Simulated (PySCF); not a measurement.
**BeH₂: single-point calculation**

BeH₂, SMILES [H][Be][H], computed with FCI/def2-SVP, RHF (PySCF 2.14.0).

The geometry comes from this level: GFN2-xTB.

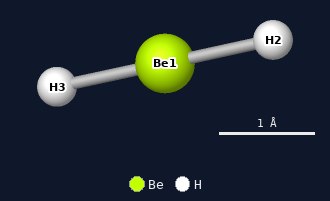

The structure as given in the input (ball-and-stick view, seen at a tilt; atoms are numbered from 1 in the order of the input). Sticks mark near contacts. Bond lengths as drawn: Be–H 1.28 Å.

Input (input.py)
```python
from pyscf import gto, mcscf

mol = gto.M(
    atom='''
Be  -0.000840  -0.000480  -0.000030
H   -0.018180  -0.022770   1.279120
H    0.019030   0.023250  -1.279100
''',
    max_memory=1860,
    basis='def2-svp',
    verbose=3,
)

calc0 = mol.RHF()
calc0.conv_tol = 1e-10
calc0.kernel()
if not calc0.converged:
    calc0 = calc0.newton().run(calc0.mo_coeff, calc0.mo_occ)

cas = mcscf.CASCI(calc0, calc0.mo_coeff.shape[-1] - 0, (mol.nelec[0] - 0, mol.nelec[1] - 0))  # full CI above the frozen core
cas.fix_spin_(ss=0.0)
cas.kernel()
etot = cas.e_tot
print('E = %.10f Eh' % etot)
```

Machine: 1 thread of Arm Neoverse V1, 24 GiB of memory available, shared host.

Launch command:
```bash
OMP_NUM_THREADS=1 python input.py
```

The program's output
```
converged SCF energy = -15.7515355385793
CASCI E = -15.8107025200098  E(CI) = -19.3262722776790  S^2 = 0.0000000
E = -15.8107025200 Eh
```

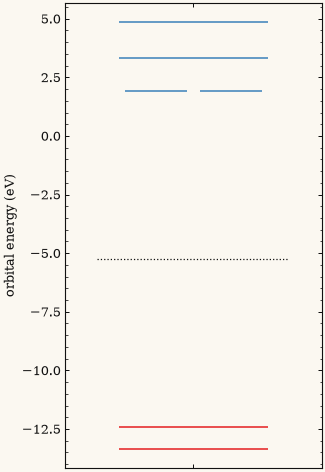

Orbital energies near the frontier (SCF reference); the dotted line parts filled from empty levels, and levels within 0.02 eV of each other stand side by side. Highest filled −12.41 eV, lowest empty 1.91 eV, 14.32 eV apart.

Results in brief

- outcome: converged
- total energy: −15.810703 hartree
- SCF energy: −15.751536 hartree
- correlation energy: −0.059167 hartree
- basis functions: 19
- HOMO of the SCF reference: −12.41 eV
- LUMO of the SCF reference: 1.91 eV
- wall time: 70 s
- peak memory: 0.28 GiB
